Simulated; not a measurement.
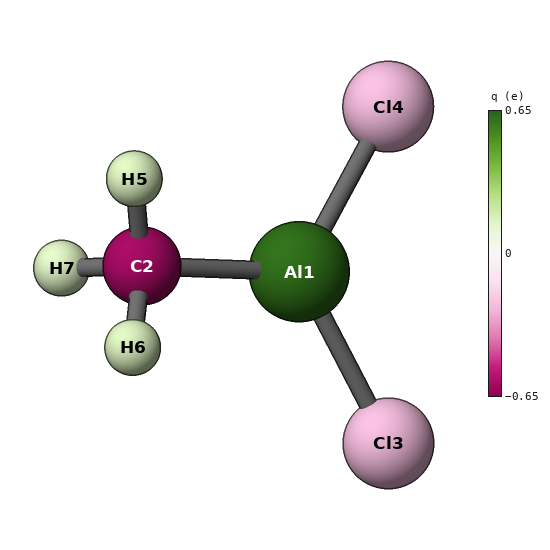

Atoms are coloured by their Mulliken charges. The computed structure is the end point of a PBE0-D4/def2-TZVP optimisation. Method: RKS PBE0-D4/def2-TZVP.

Which atom carries the highest charge (most positive or least negative)?

Answer. Al1 (0.61 e).

And the lowest?

Answer. C2 (−0.59 e).

Give the Mulliken charges atom by atom.

| atom | value (e) |
| --- | --- |
| Al1 | 0.61 |
| C2 | −0.59 |
| Cl3 | −0.24 |
| Cl4 | −0.24 |
| H5 | 0.16 |
| H6 | 0.16 |
| H7 | 0.15 |

Mulliken values depend strongly on the basis set and can even reverse the polarity of a bond.

Cost: the PBE0-D4/def2-TZVP vibrational analysis behind this (7 atoms in its input) took 33 s of wall time on 8 threads of Arm Neoverse V1. The host was shared, and the program was a development build.
